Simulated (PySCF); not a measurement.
# C₅H₁₀O₂: what the fields show

The calculation's input:

```
{"job": {"xc": "WP04", "basis": "pcSseg-1", "solvent": "chloroform", "kind": "nmr", "pop": true}, "charge": 0, "multiplicity": 1}
C     -2.769535     0.113910    -0.385921
C     -1.346031    -0.384010    -0.595183
C     -0.382514     0.285000     0.381896
O      0.945268    -0.220155     0.243919
C      1.707600     0.316033    -0.715977
C      3.061648    -0.343405    -0.750790
O      1.349397     1.202826    -1.444129
H     -2.823342     1.188189    -0.544960
H     -3.106549    -0.102066     0.625550
H     -3.444634    -0.371752    -1.085475
H     -1.021245    -0.161023    -1.613171
H     -1.301278    -1.465721    -0.451450
H     -0.371343     1.367314     0.214365
H     -0.665162     0.071984     1.415270
H      3.428486    -0.491268     0.260601
H      2.964689    -1.317289    -1.226227
H      3.751215     0.268020    -1.324285
```

Launched as:

```sh
OMP_NUM_THREADS=1 python ens_run.py task.json out
```

Geometry: GFN2-xTB.

Level of theory: PySCF, WP04/pcSseg-1, SCF density, in a chloroform solvent model, non-relativistic.

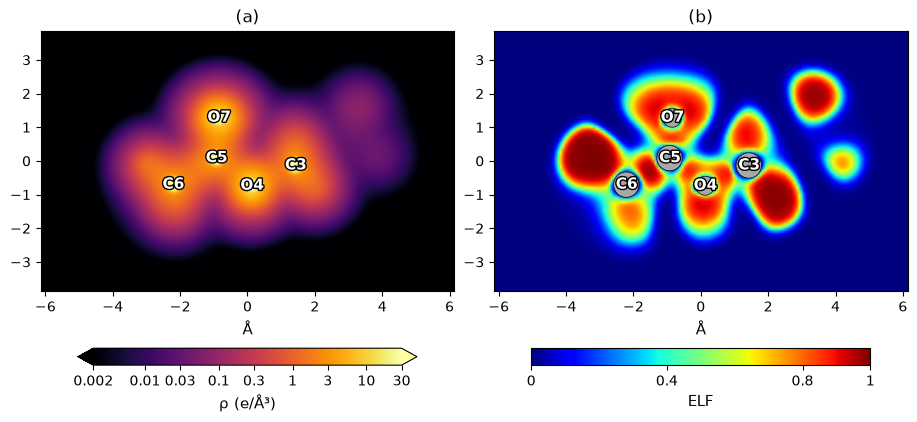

Figure 1. (a) electron density; (b) ELF on the plane of atoms O4, C5 and O7. Grey discs cover the atomic cores in the ELF map.

Describe what can be read from this map.

The plane passes through C and O nuclei. C–O (1.20 Å): ρ is about 3.4 e/Å³ halfway; the ELF peaks at about 0.85 between the atoms; a multiple bond. C–C (1.51 Å): ρ is about 1.8 e/Å³ halfway; the ELF peaks at about 0.95 between the atoms, as expected for a covalent bond. C–O (1.34 Å): the density is about 2.4 e/Å³ at the midpoint, with its minimum of 2.1 e/Å³ about 0.5 Å from C; the ELF peaks at about 0.85 between the atoms: a polar covalent bond. The ELF also peaks beside O4 and O7, away from the bonds: lone-pair regions.

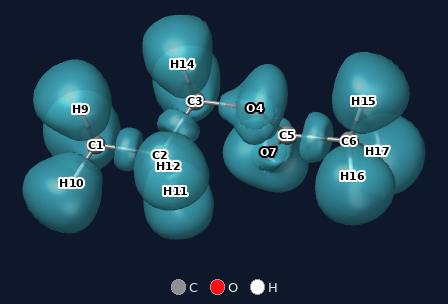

Figure 2. Isosurface of the ELF at 0.75 (cyan), seen across its widest extent. Only the valence region is drawn (cores and ρ < 0.01 e/Å³ removed).

What do the ELF domains correspond to?

At this value the surface marks out three regions between bonded C–C atoms (shared pairs), ten regions around hydrogen nuclei and two regions on O in which the atom's valence shell and bonds are merged.

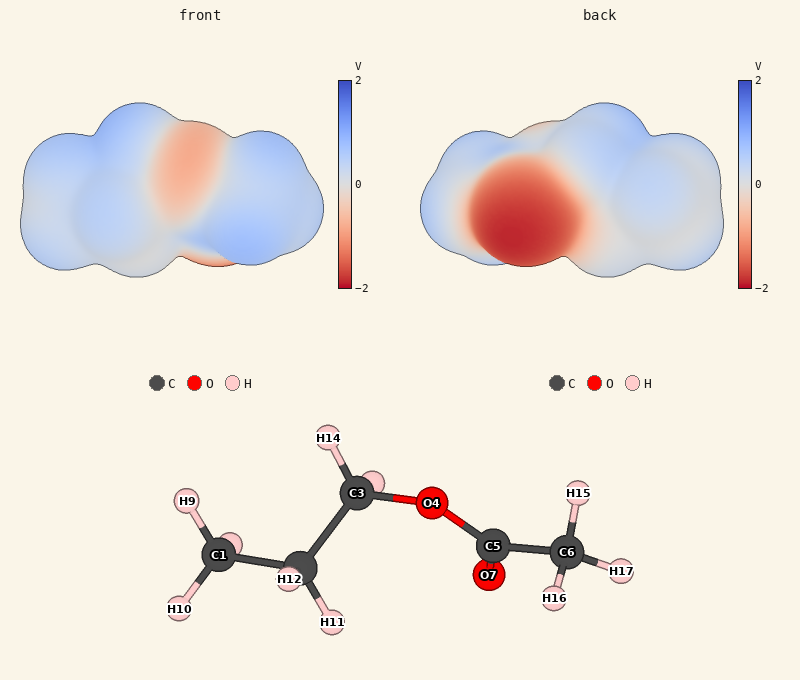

Figure 3. The electrostatic potential painted on the density surface at 0.001 e/bohr³, seen from the front and from behind; the colour scale runs from red (negative) to blue (positive). The bare structure is drawn below in the same view.

Which sites attract a positive test charge, and which a negative one?

A positive charge is drawn to the negative regions and a negative charge to the positive ones. The most negative region (about −1.9 V) lies over O7, the most positive (about +0.8 V) over H14 and H16. O7 is the likeliest acceptor of a hydrogen bond.

What dipole moment does the calculation give?

Its dipole moment is 2.28 D.

Timing: the WP04/pcSseg-1 NMR shielding run behind this (17 atoms in its input) took 27 s on one thread of Arm Neoverse V1, with a peak memory of 0.86 GiB. The host was shared, so the time is rough.
